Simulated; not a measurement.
# 2H-MoS2 on Mg(0001): work function and capacitance, part 3 of 6

Aim: how a film of 2H-MoS2 changes the work function of Mg(0001), and how thick it looks to a field.

Plane-wave DFT, PBE-D3(BJ), built-in PAW (set soft_1); PAW set soft_1 (the session's first sound run).

So far, work function, upper face (eV): step 2 (the bare metal) 3.80; step 3 (7 atoms, units 1) 4.54.

## (6) Response with the atoms held, 7 atoms, units 1

This step: plane-wave DFT, PBE-D3(BJ), built-in PAW (set soft_1); a film on a metal in a field, atoms held; PAW set soft_1.

The two fields give this film's response with the atoms held: the electronic part.

This step gave:

```yaml
equivalent_conductor_thickness_p_eps_0ae: 16.34 Å
distance_between_the_outer_atoms: 13.40 Å
vacuum_equivalent_thickness: -0.9649 Å
film_thickness: 5.726 Å
```

Local field over the applied field, running mean. From the potentials at -0.1 and 0.1 V/Å; running mean over 2.626 and then 6.263 Å. The local field over applied field by z:

| z (Å) | local field over applied field |
| --- | --- |
| 6 | 0.665 |
| 8 | 0.347 |
| 10 | 0.0797 |
| 12 | -5.4e-4 |
| 14 | 8.0e-4 |
| 16 | 0.00453 |
| 18 | 0.0107 |
| 20 | 0.0595 |
| 22 | 0.283 |
| 24 | 0.592 |
| 26 | 0.861 |

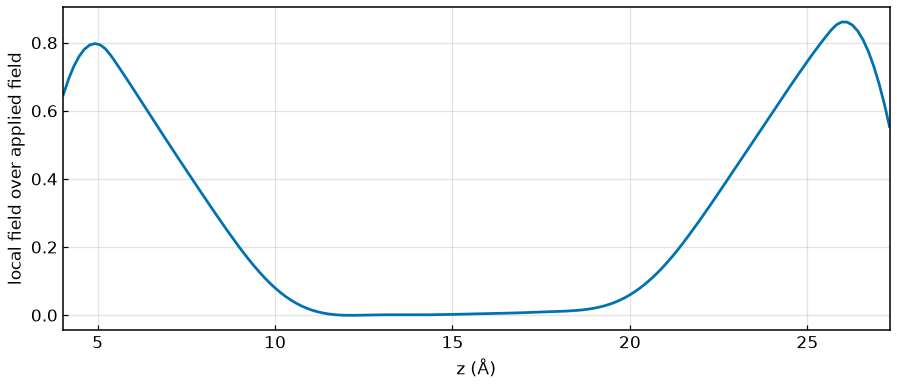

Local field over applied field against z.

Electrons, planar mean, per unit field. Table of induced electron density by z:

| z (Å) | induced electron density (e/Å³ per V/Å) |
| --- | --- |
| 5 | 1.7e-4 |
| 6 | 7.9e-4 |
| 7 | 0.00266 |
| 8 | 0.00255 |
| 9 | -7.9e-4 |
| 10 | 2.5e-4 |
| 11 | -2.7e-7 |
| 12 | -8.5e-5 |
| 13 | 4.4e-5 |
| 14 | 9.7e-6 |
| 15 | -5.5e-6 |
| 16 | -5.5e-5 |
| 17 | 1.3e-4 |
| 18 | -2.9e-4 |
| 19 | 8.6e-5 |
| 20 | 1.3e-4 |
| 21 | -6.1e-4 |
| 22 | -6.6e-4 |
| 23 | -0.00252 |
| 24 | -0.00202 |
| 25 | -3.2e-4 |
| 26 | -3.9e-5 |
| 27 | -4.1e-6 |

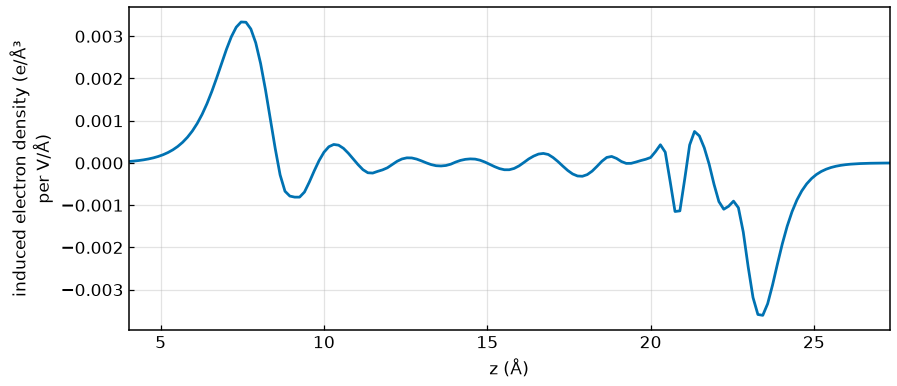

Induced electron density, plotted against z.

By hand: between -0.1 and 0.1 V/Å the dipole changes by 0.1581 e·Å, a slope of 0.7906 e·Å²/V. A perfect conductor of thickness t has p = ε₀AEt, so t = 180.95 × 0.7906 / 8.758 = 16.34 Å (e/ε₀ = 180.95 V·Å, A in Å²).

From the metal's top layer to the film's top atom it is 5.7 Å, gap included. Seen from far outside, the potential is that of a bare conductor whose surface lies 0.96 Å over the top atom: the vacuum-equivalent thickness, -0.96 Å.

## (7) Field on, atoms free, 7 atoms, units 1, field 0.1 V/Å

This step: plane-wave DFT, PBE-D3(BJ), built-in PAW (set soft_1); PAW set soft_1.

Now the atoms may follow the field. A weak field makes forces of meV/Å to tens of meV/Å, so the force tolerance is set well below the usual one.

input.yaml

```yaml
crystal:
  lattice:
    - [3.18, 0.0, 0.0]
    - [-1.59, 2.753960784, 0.0]
    - [0.0, 0.0, 32.2411178191]
  atoms:
    - { symbol: Mg, position: [0.3333333333, 0.6666666667, 0.279146649] }
    - { symbol: Mg, position: [0.0, 0.0, 0.3606008149] }
    - { symbol: Mg, position: [0.3333333333, 0.6666666667, 0.4389755908] }
    - { symbol: Mg, position: [0.0, 0.0, 0.5170621806] }
    - { symbol: S, position: [0.0, 0.0, 0.5973560147] }
    - { symbol: Mo, position: [0.6666666667, 0.3333333333, 0.6463655846] }
    - { symbol: S, position: [0.0, 0.0, 0.6946742283] }
kpoints:
  mp_grid: { grid: [12, 12, 1] }
hamiltonian:
  xc: pbe
  dispersion: d3bj
  pseudopotentials: { kind: paw, paw: { folder: soft_1 } }
scf:
  occupations: { method: fermi_dirac, width: 0.1 }
  convergence: { dr2_threshold: 1.0e-10 }
efield:
  axis: 3
  dipole_correction: true
  ramp_position: 0.9351
  ramp_width: 0.0926
  amplitude: 0.1
relax:
  f_tol: 0.001
  max_steps: 60
  constraints: [{ sites: [0, 1] }]
output:
  write_potential: true
  write_density: true
  volumetric_format: npy
```

Command:

```console
$ dft run input.yaml --threads 4 --pin off --max-ram 8192MiB --backend cpu --events-out ev --progress --plain --runs-dir out
```

Numbers of over 12 decimals in the logs are rounded to 6 here.

Output:

```text
[...]
Crystal: 7 atoms, lattice volume = 282.355 Å³
Basis set: ecut = 420 eV, 5543 PW (Γ), exchange–correlation on 48×48×432 points (8 copies of the dense FFT grid, shifted against one another)
Bands: 40, of which v1, the nominal top of the filled ones, is band 33 counted from 1 (32 counted from 0)
Symmetry: 6 space group operations
[...]
k-points: 19 of 144 (time reversal used)
[...]
SCF iter   1: F=—  HF=-14461.344791 eV  |F-HF|=—  |Δ(HF+E_count)|=         —  Δρ=3.92e-2  dr2=8.13e0  ethr=3.10e-3  p=0.078 e·Å  D=4.97e-2 V/Å  ΔV_dip=-1.60 eV  dr2_dipole=7.36e-2  V_vac-E_F(+/−)=5.36/4.11 eV  ⟨swp⟩=12.3  Hψ=4444  notcnv=0
[...]
SCF iter  14: F=-14459.821396 eV  HF=-14459.821396 eV  |F-HF|=1.44e-10  |Δ(HF+E_count)|=  2.20e-10  Δρ=7.77e-8  dr2=3.96e-11  ethr=1.00e-12  p=0.039 e·Å  D=2.50e-2 V/Å  ΔV_dip=-0.81 eV  dr2_dipole=4.14e-13  V_vac-E_F(+/−)=5.15/3.10 eV  ⟨swp⟩=8.3  Hψ=3969  notcnv=0
SCF 1 converged in 14 iterations: F = -14459.821396 eV  dr2 = 3.96e-11
[...]
relax step   1: F+E_penalty+E_count = -14459.82139576 eV  Δ(F+E_penalty+E_count) = +0.000e0 eV  max|allowed force component| = 9.055e-3 eV/Å  Δτ_max = 0.0000 Å  (14 SCF iters, accepted)
[...]
SCF iter   8: F=-14459.821399 eV  HF=-14459.821399 eV  |F-HF|=4.55e-11  |Δ(HF+E_count)|=  1.53e-10  Δρ=2.68e-8  dr2=7.57e-12  ethr=1.00e-12  p=0.039 e·Å  D=2.50e-2 V/Å  ΔV_dip=-0.81 eV  dr2_dipole=8.28e-13  V_vac-E_F(+/−)=5.14/3.10 eV  ⟨swp⟩=7.7  Hψ=3659  notcnv=0
SCF 2 converged in 8 iterations: F = -14459.821399 eV  dr2 = 7.57e-12
relax step   2: F+E_penalty+E_count = -14459.82139934 eV  Δ(F+E_penalty+E_count) = -3.588e-6 eV  max|allowed force component| = 9.571e-4 eV/Å  Δτ_max = 0.0014 Å  (8 SCF iters, accepted)
SCF iter   1: F=—  HF=-14459.821348 eV  |F-HF|=—  |Δ(HF+E_count)|=         —  Δρ=7.15e-5  dr2=1.17e-5  ethr=2.39e-7  p=0.039 e·Å  D=2.50e-2 V/Å  ΔV_dip=-0.81 eV  dr2_dipole=1.46e-7  V_vac-E_F(+/−)=5.14/3.10 eV  ⟨swp⟩=2.4  Hψ=1344  notcnv=0
[...]
SCF iter   7: F=-14459.821400 eV  HF=-14459.821400 eV  |F-HF|=3.09e-11  |Δ(HF+E_count)|=  4.91e-10  Δρ=7.98e-8  dr2=7.77e-11  ethr=1.00e-12  p=0.039 e·Å  D=2.50e-2 V/Å  ΔV_dip=-0.81 eV  dr2_dipole=3.67e-13  V_vac-E_F(+/−)=5.14/3.10 eV  ⟨swp⟩=7.0  Hψ=4231  notcnv=0
SCF 3 converged in 7 iterations: F = -14459.821400 eV  dr2 = 7.77e-11
relax step   3: F+E_penalty+E_count = -14459.82140021 eV  Δ(F+E_penalty+E_count) = -8.662e-7 eV  max|allowed force component| = 9.614e-4 eV/Å  Δτ_max = 0.0013 Å  (7 SCF iters, accepted)
[...]
SCF converged after 7 iterations
Free energy (F): -14459.821400 eV
[...]
Internal energy: -14459.718426 eV  (E = F + TS)
E sigma→0 (E₀):  -14459.769913 eV
Entropy (-TS):   -0.102975 eV (-14.711 meV/atom)
Fermi energy:    2.072585 eV
Dipole field:    D = 0.025041 V/Å  (p = 0.039073 e·Å, saw-weighted, corrected)
Work function:   not extracted (applied field tilts the vacuum); planar V_es + V_field profile in the machine report
[...]
--- Forces (eV/Å), atoms counted from 1 ---
  atom   1  Mg     0.00000000    -0.00000000     0.05276008
  atom   2  Mg     0.00000000     0.00000000    -0.05310961
  atom   3  Mg     0.00000000    -0.00000000    -0.00000026
  atom   4  Mg     0.00000000     0.00000000     0.00013750
  atom   5  S      0.00000000    -0.00000000    -0.00047592
  atom   6  Mo    -0.00000000     0.00000000     0.00096140
  atom   7  S      0.00000000    -0.00000000    -0.00026676
  max |Σ_I F_I| component: 6.43e-6 eV/Å
--- Band table (eV; the first three rows and the last of 19) ---
  k-point 0: bands = [... 29 lower, -0.9438, -0.9438, -0.1971, 0.4429, 2.0177, 3.1436, 3.1436, 3.5553, ... 3 higher]
  k-point 1: bands = [... 29 lower, -1.1081, -0.9627, -0.0571, 0.4472, 2.0287, 3.0212, 3.1974, 3.3250, ... 3 higher]
  k-point 2: bands = [... 29 lower, -1.4784, -0.9722, 0.1133, 0.4359, 2.0103, 2.9984, 3.0438, 3.1718, ... 3 higher]
  k-point 18: bands = [... 29 lower, 1.6711, 1.7043, 1.7120, 2.2563, 2.2679, 2.4286, 2.4547, 3.4457, ... 3 higher]
--- Relaxed structure (3 steps of the walk, 3 accepted, 0 SCFs on fresh bases) ---
  F+E_penalty+E_count = -14459.82140021 eV   max|allowed force component| = 9.614e-4 eV/Å
  atoms:
    - { symbol: Mg, position: [0.333333, 0.666667, 0.279147] }
[...]
- { symbol: Mg, position: [0.333333, 0.666667, 0.438994] }
[...]
- { symbol: S, position: [-2.1054533362005252e-17, -1.2084060129144468e-17, 0.597438] }
    - { symbol: Mo, position: [0.666667, 0.333333, 0.646429] }
[...]
```

Wall time 5.7 s (4 threads of AMD EPYC 9B45 (Zen 5), shared host); peak memory 0.69 GiB.

Hardly anything moved in the relaxation; the energy changed by under 0.2 meV an atom.

Numbers from this step:

```yaml
energy_at_zero_smearing: -14459.7699 eV
dipole_along_the_normal: 0.03907 e·Å
```

The relaxation took 3 steps and lowered the energy by 4.5e-6 eV; the largest force on the free atoms ends at 9.6e-4 eV/Å.

The dipole is 0.0391 e·Å.

## (8) Relaxing in the field, 7 atoms, units 1, field -0.1 V/Å

The opposite sign, again from the field-free geometry; the difference of the two cancels what relaxes without a field.

input.yaml: that of step 7 with these lines changed.

```diff
@@ -27,3 +27,3 @@
   ramp_width: 0.0926
-  amplitude: 0.1
+  amplitude: -0.1
 relax:
```

Output:

```text
[...]
Crystal: 7 atoms, lattice volume = 282.355 Å³
Basis set: ecut = 420 eV, 5543 PW (Γ), exchange–correlation on 48×48×432 points (8 copies of the dense FFT grid, shifted against one another)
Bands: 40, of which v1, the nominal top of the filled ones, is band 33 counted from 1 (32 counted from 0)
Symmetry: 6 space group operations
[...]
k-points: 19 of 144 (time reversal used)
[...]
SCF iter   1: F=—  HF=-14461.358563 eV  |F-HF|=—  |Δ(HF+E_count)|=         —  Δρ=3.92e-2  dr2=8.22e0  ethr=3.10e-3  p=-0.077 e·Å  D=-4.96e-2 V/Å  ΔV_dip=1.60 eV  dr2_dipole=8.24e-2  V_vac-E_F(+/−)=4.10/5.39 eV  ⟨swp⟩=12.5  Hψ=4487  notcnv=0
[...]
SCF iter  13: F=-14459.829421 eV  HF=-14459.829421 eV  |F-HF|=4.75e-10  |Δ(HF+E_count)|=  5.82e-11  Δρ=1.05e-7  dr2=4.68e-11  ethr=1.00e-12  p=-0.119 e·Å  D=-7.64e-2 V/Å  ΔV_dip=2.46 eV  dr2_dipole=5.06e-15  V_vac-E_F(+/−)=3.86/4.28 eV  ⟨swp⟩=6.8  Hψ=4528  notcnv=0
SCF 1 converged in 13 iterations: F = -14459.829421 eV  dr2 = 4.68e-11
[...]
relax step   1: F+E_penalty+E_count = -14459.82942132 eV  Δ(F+E_penalty+E_count) = +0.000e0 eV  max|allowed force component| = 8.778e-3 eV/Å  Δτ_max = 0.0000 Å  (13 SCF iters, accepted)
[...]
SCF iter   7: F=-14459.829424 eV  HF=-14459.829424 eV  |F-HF|=1.27e-11  |Δ(HF+E_count)|=  7.46e-10  Δρ=6.16e-8  dr2=5.67e-11  ethr=1.00e-12  p=-0.119 e·Å  D=-7.64e-2 V/Å  ΔV_dip=2.46 eV  dr2_dipole=8.32e-13  V_vac-E_F(+/−)=3.86/4.28 eV  ⟨swp⟩=8.0  Hψ=3817  notcnv=0
SCF 2 converged in 7 iterations: F = -14459.829424 eV  dr2 = 5.67e-11
relax step   2: F+E_penalty+E_count = -14459.82942438 eV  Δ(F+E_penalty+E_count) = -3.062e-6 eV  max|allowed force component| = 9.720e-4 eV/Å  Δτ_max = 0.0011 Å  (7 SCF iters, accepted)
[...]
SCF converged after 7 iterations
Free energy (F): -14459.829424 eV
[...]
Internal energy: -14459.725479 eV  (E = F + TS)
E sigma→0 (E₀):  -14459.777452 eV
Entropy (-TS):   -0.103945 eV (-14.849 meV/atom)
Fermi energy:    2.107679 eV
Dipole field:    D = -0.076392 V/Å  (p = -0.119202 e·Å, saw-weighted, corrected)
Work function:   not extracted (applied field tilts the vacuum); planar V_es + V_field profile in the machine report
[...]
--- Forces (eV/Å), atoms counted from 1 ---
  atom   1  Mg    -0.00000000    -0.00000000     0.05320989
  atom   2  Mg     0.00000000     0.00000000    -0.05276628
  atom   3  Mg     0.00000000    -0.00000000    -0.00002229
  atom   4  Mg     0.00000000     0.00000000     0.00078563
  atom   5  S     -0.00000000    -0.00000000     0.00017878
  atom   6  Mo    -0.00000000    -0.00000000    -0.00040951
  atom   7  S      0.00000000    -0.00000000    -0.00097198
  max |Σ_I F_I| component: 4.24e-6 eV/Å
--- Band table (eV; the first three rows and the last of 19) ---
  k-point 0: bands = [... 29 lower, -0.9195, -0.9195, -0.1661, 0.4618, 2.0707, 3.1667, 3.1667, 3.5710, ... 3 higher]
  k-point 1: bands = [... 29 lower, -1.0841, -0.9376, -0.0286, 0.4679, 2.0786, 3.0496, 3.2201, 3.3386, ... 3 higher]
  k-point 2: bands = [... 29 lower, -1.4582, -0.9494, 0.1278, 0.4739, 2.0501, 3.0251, 3.0644, 3.1944, ... 3 higher]
  k-point 18: bands = [... 29 lower, 1.7032, 1.7360, 1.7441, 2.2862, 2.2936, 2.4618, 2.4897, 3.4651, ... 3 higher]
--- Relaxed structure (2 steps of the walk, 2 accepted, 0 SCFs on fresh bases) ---
  F+E_penalty+E_count = -14459.82942438 eV   max|allowed force component| = 9.720e-4 eV/Å
  atoms:
    - { symbol: Mg, position: [0.333333, 0.666667, 0.279147] }
[...]
- { symbol: Mg, position: [0.333333, 0.666667, 0.438965] }
[...]
- { symbol: S, position: [-2.118597297143425e-17, -1.2084060129144468e-17, 0.597321] }
    - { symbol: Mo, position: [0.666667, 0.333333, 0.646351] }
[...]
```

The job ended after 4.2 s (4 threads; peak memory 0.68 GiB; 16 s of CPU time).

Hardly anything moved in the relaxation; the energy changed by under 0.2 meV an atom.

This step gave:

```
energy at zero smearing : -14459.7775 eV
dipole along the normal : -0.1192 e·Å
```

The relaxation took 2 steps and lowered the energy by 3.1e-6 eV; the largest force on the free atoms ends at 9.7e-4 eV/Å.

The dipole is -0.119 e·Å.

## (9) Response with the atoms relaxed, 7 atoms, units 1

This step: plane-wave DFT, PBE-D3(BJ), built-in PAW (set soft_1); a film on a metal in a field, atoms relaxed; PAW set soft_1.

The two relaxed runs give the static response.

This step gave:

```
equivalent conductor thickness p/(ε₀AE) : 16.35 Å
vacuum-equivalent thickness             : -0.9931 Å
film thickness                          : 5.727 Å
```

Local field over the applied field, running mean. From the potentials at -0.1 and 0.1 V/Å; running mean over 2.626 and then 6.263 Å. Local field over applied field against z:

| z (Å) | local field over applied field |
| --- | --- |
| 5.0 | 0.795 |
| 7.5 | 0.425 |
| 10.0 | 0.0828 |
| 12.5 | 0.00661 |
| 15.0 | 0.00179 |
| 17.5 | 8.7e-4 |
| 20.0 | 0.0477 |
| 22.5 | 0.344 |
| 25.0 | 0.757 |

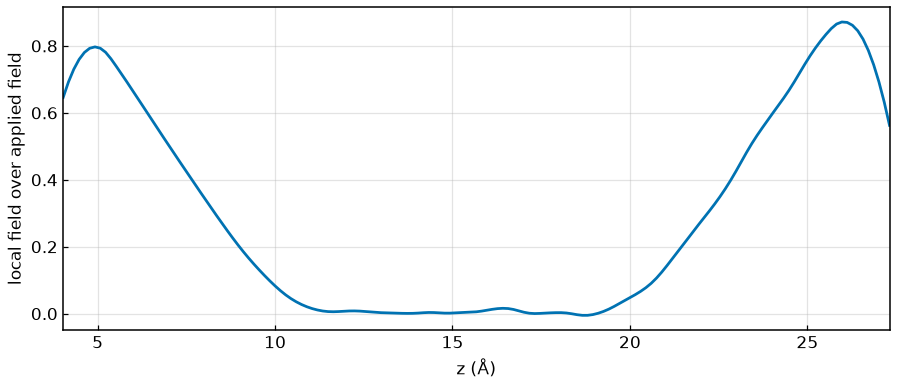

Local field over applied field against z.

From the metal's top layer to the film's top atom it is 5.7 Å, gap included. Seen from far outside, the potential is that of a bare conductor whose surface lies 0.99 Å over the top atom: the vacuum-equivalent thickness, -0.99 Å.

[end of part 3 of 6]

[Logs are printed without paths, hosts, clocks, repeated set-up lines and the standing remarks that a program may print on its own settings, such as how far it seeks lower states.]

[Hosts, paths, dates, database ids (printed as entryN), source tags and the programs' standing remarks are cut or masked in the printed files.]

[Maps of the electrostatic potential energy from the program leave out the sawtooth potential of an applied field or a dipole correction, so their vacuum need not be flat; planar profiles and work functions include it.]
